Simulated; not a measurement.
# The potential step between two gates: 2H-MoSTe bilayer, 2H (AA')

Two oppositely charged gates put a neutral stack in a displacement field D. The voltage between them is D/ε₀ times an electrical distance, shorter than the real one because the stack screens.

**Method.** Plane waves with PAW datasets (the program's set soft_2), PBE-D3(BJ); isolated slab, charged sheets 5 Å from the outer atoms behind model barriers, atoms held. Voltages count from the uncharged case.

```
  run  D/ε₀ (V/nm)  step in an electron's potential, upper less lower gate (eV)
run 1       −1.810                                                       −1.412
run 2        0.000                                                        0.000
run 3        0.905                                                        0.695
run 4        1.810                                                        1.386
run 5        2.714                                                        2.074
run 6        3.619                                                            ?
```

**Question.** What value belongs in the row marked “?”, and how far can the other rows tell?

A least-squares line through the 5 rows shown has slope 0.7705 and intercept −0.0091; no row lies more than 0.009 eV off it. The size of the slope, 0.770 nm, is the electrical distance; the sheets are 1.983 nm apart, and screening reaches beyond the outer atoms. At 3.619 it gives 0.7705 × 3.619 + (−0.0091) = 2.779 eV, beyond the rows fitted. Rounding and scatter of the rows alone allow about ±0.012 eV there.

The run itself gives 2.759 eV: a miss of −0.020 eV, or 0.7 % of the value. Screening stays linear to within 1 % over this range.

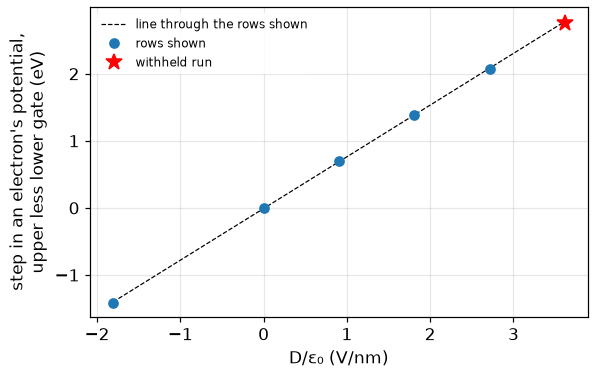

The fit and the withheld run.

**Limits.** The gates are model sheets, not atoms. Spin-orbit coupling is left out, which changes the bands of elements this heavy.

Wall times in the study that this comes from, which may hold more runs than are used here (PBE-D3(BJ), TeMoS, 6 atoms, cutoff 420 eV), all on 4 threads of AMD EPYC (Zen 3), shared host:

| run | k-mesh | runs | wall time |
| --- | --- | --- | --- |
| cell relaxation | 12×12×1 | 1 | 3.9 min |
| SCF, bands and DOS | 24×24×1 | 3 | 3.2 to 3.7 min each |
| SCF and bands | 24×24×1 | 3 | 3.3 to 3.5 min each |

[Logs are printed without paths, hosts, clocks, repeated set-up lines and the standing remarks that a program may print on its own settings, such as how far it seeks lower states.]
